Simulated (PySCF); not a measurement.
# Geometry relaxation of CH₃AlBr₂

CH₃AlBr₂, computed with PBE0-D3(BJ)/def2-SVP geometry optimisation, gas phase (PySCF 2.14.0).

It belongs to a series of runs on one base structure; here: H on Al replaced by CH3.

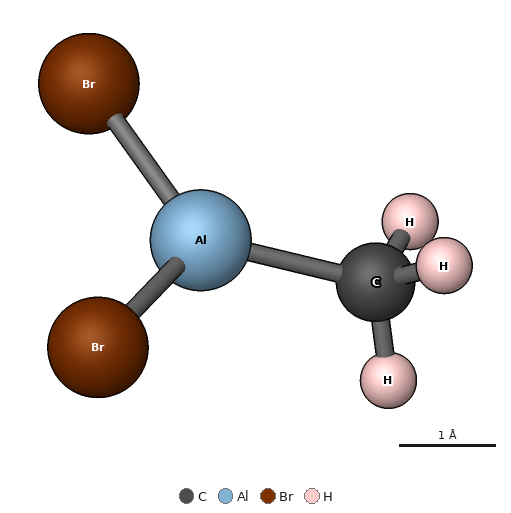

The input geometry (ball-and-stick view, seen at a tilt). Sticks mark near contacts.

**Summary**

| quantity | value |
| --- | --- |
| outcome | converged |
| total energy | −5429.320662 hartree |
| dipole moment | 2.02 D |
| point group | C1 |
| hardware | 1 CPU thread, shared host |
| wall time | 42 s |
| peak memory | 0.44 GiB |

**Input file**
```
{"job": {"xc": "PBE0", "basis": "def2-SVP", "d3": "d3bj", "grid": 1, "shake": 0.01, "kind": "geom"}, "charge": 0, "multiplicity": 1}
C     -0.986580    -0.046910     0.047110
Al     0.958870     0.025190    -0.050210
Br     2.083660     1.978780    -0.137500
Br     2.223940    -1.867370    -0.081050
H     -1.444000     0.975890     0.075870
H     -1.365930    -0.565300     0.919310
H     -1.436000    -0.529400    -0.823450
```

The first line tells a small driver script what to run in PySCF; the rest is the geometry in Å.

Run as:
```bash
OMP_NUM_THREADS=1 python <driver script> task.json out
```

**Log**
```
step   0  E = -5429.31925747  max force = 0.023447
step   1  E = -5429.31911031  max force = 0.016103
step   2  E = -5429.32038565  max force = 0.003415
step   3  E = -5429.32061180  max force = 0.002902
step   4  E = -5429.32065475  max force = 0.001250
step   5  E = -5429.32066229  max force = 0.000355
optimisation converged
```

**Trajectory as extended XYZ (Å, eV, eV/Å), 6 frames, from step=0 to step=5**
```
7
Properties=species:S:1:pos:R:3:forces:R:3 step=0 energy=-147739.30214
C    -0.9866   -0.0469    0.0471   -0.1021   1.2057  -0.2673
Al    0.9589    0.0252   -0.0502   -0.0718  -0.2382   0.0415
Br    2.0837    1.9788   -0.1375   -0.0562  -0.0291  -0.0377
Br    2.2239   -1.8674   -0.0810   -0.1657   0.2238  -0.0087
H    -1.4440    0.9759    0.0759    0.4193  -0.4313   0.0227
H    -1.3659   -0.5653    0.9193   -0.0482  -0.4290   0.5695
H    -1.4360   -0.5294   -0.8235    0.0247  -0.3019  -0.3200
7
Properties=species:S:1:pos:R:3:forces:R:3 step=1 energy=-147739.29814
C    -0.7238    0.6225    0.2212   -0.3612  -0.8280   0.0748
Al    0.6769   -0.6416   -0.2070   -0.1017   0.3742   0.0338
Br    2.7093    0.2470   -0.5670    0.2057  -0.0724  -0.0410
Br    0.3326   -2.8348   -0.4005    0.0302  -0.3108  -0.0408
H    -0.2429    1.5921    0.3188   -0.0634   0.5123   0.0549
H    -1.2460    0.3439    1.1614    0.1475   0.1728  -0.2538
H    -1.4804    0.6267   -0.5886    0.1428   0.1519   0.1719
7
Properties=species:S:1:pos:R:3:forces:R:3 step=2 energy=-147739.33284
C    -0.7413    0.6181    0.2252    0.1512  -0.1756  -0.0065
Al    0.7010   -0.6040   -0.2127   -0.0889   0.1407   0.0219
Br    2.7799    0.1876   -0.5851    0.0138  -0.0517  -0.0106
Br    0.3562   -2.8146   -0.4032    0.0303  -0.0882  -0.0174
H    -0.3179    1.6269    0.3365   -0.1603   0.0730   0.0193
H    -1.2554    0.3250    1.1551    0.0391   0.0327  -0.0038
H    -1.4968    0.6168   -0.5773    0.0148   0.0690  -0.0029
7
Properties=species:S:1:pos:R:3:forces:R:3 step=3 energy=-147739.33899
C    -0.7431    0.6218    0.2249    0.1492   0.0818  -0.0298
Al    0.7140   -0.5763   -0.2186   -0.0334  -0.0331   0.0139
Br    2.8240    0.1260   -0.5975   -0.0465   0.0037  -0.0094
Br    0.3593   -2.7948   -0.3967    0.0105   0.0051  -0.0070
H    -0.3805    1.6541    0.3500   -0.0491  -0.0096   0.0105
H    -1.2480    0.3101    1.1513   -0.0092  -0.0380   0.0493
H    -1.5000    0.6148   -0.5750   -0.0215  -0.0099  -0.0277
7
Properties=species:S:1:pos:R:3:forces:R:3 step=4 energy=-147739.34016
C    -0.7389    0.6242    0.2235    0.0573   0.0643  -0.0063
Al    0.7117   -0.5784   -0.2201   -0.0144  -0.0328   0.0126
Br    2.8190    0.1274   -0.5951   -0.0093   0.0060  -0.0169
Br    0.3603   -2.7983   -0.3962    0.0042   0.0224  -0.0056
H    -0.3872    1.6596    0.3520   -0.0146  -0.0238   0.0041
H    -1.2417    0.3062    1.1503   -0.0085  -0.0227   0.0178
H    -1.4975    0.6149   -0.5759   -0.0147  -0.0133  -0.0055
7
Properties=species:S:1:pos:R:3:forces:R:3 step=5 energy=-147739.34037
C    -0.7369    0.6261    0.2225   -0.0010   0.0158   0.0081
Al    0.7114   -0.5780   -0.2207    0.0040  -0.0082   0.0097
Br    2.8189    0.1267   -0.5946   -0.0019   0.0061  -0.0183
Br    0.3594   -2.7964   -0.3952   -0.0017   0.0030  -0.0070
H    -0.3914    1.6623    0.3535    0.0017  -0.0041   0.0030
H    -1.2385    0.3021    1.1489    0.0006  -0.0063  -0.0010
H    -1.4973    0.6130   -0.5760   -0.0016  -0.0063   0.0055
```

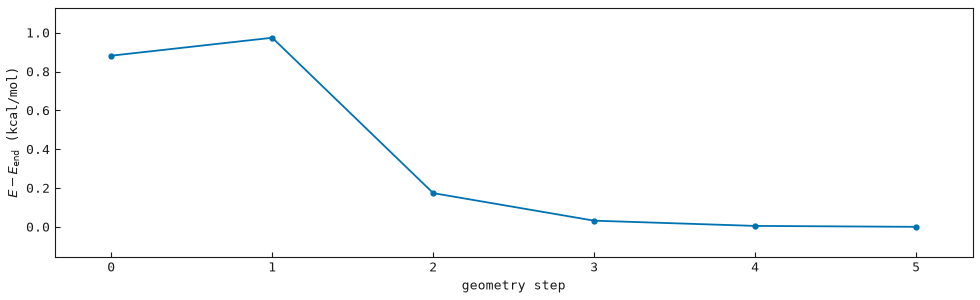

Progress of the relaxation, step by step (steps are counted from 0).

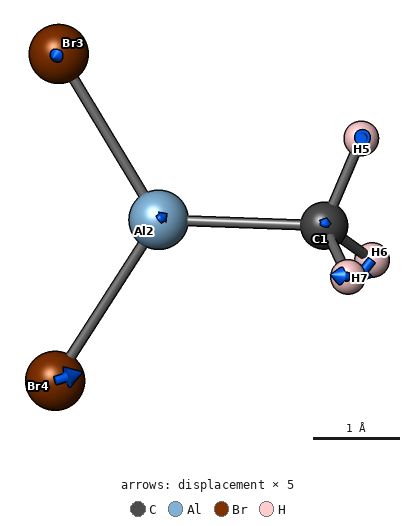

The starting structure with the displacements as blue arrows, magnified 5 times (ball-and-stick view, seen at a tilt). The two geometries are laid on each other by the best rigid fit. The atom that moves furthest after the best rigid fit is H6 (0.075 Å). Largest moves by element: H 0.075 Å, Br 0.073 Å, Al 0.027 Å, C 0.023 Å. Distances before and after: Al2–Br4 2.277 → 2.253 Å, C1–H5 1.121 → 1.100 Å, C1–H6 1.083 → 1.102 Å, C1–Al2 1.949 → 1.935 Å. Among the angles that change: Al2–C1–H6 114.0° → 110.5°, H5–C1–H7 104.8° → 108.3°, H5–C1–H6 105.9° → 108.6°. The energy falls by 0.88 kcal/mol in 5 geometry steps. The largest force component goes from 1.2 to 0.018 eV/Å. (Atoms are counted from 1 in the order of the input.)

Hardware used: one thread of Arm Neoverse V1. The machine was shared with other jobs.
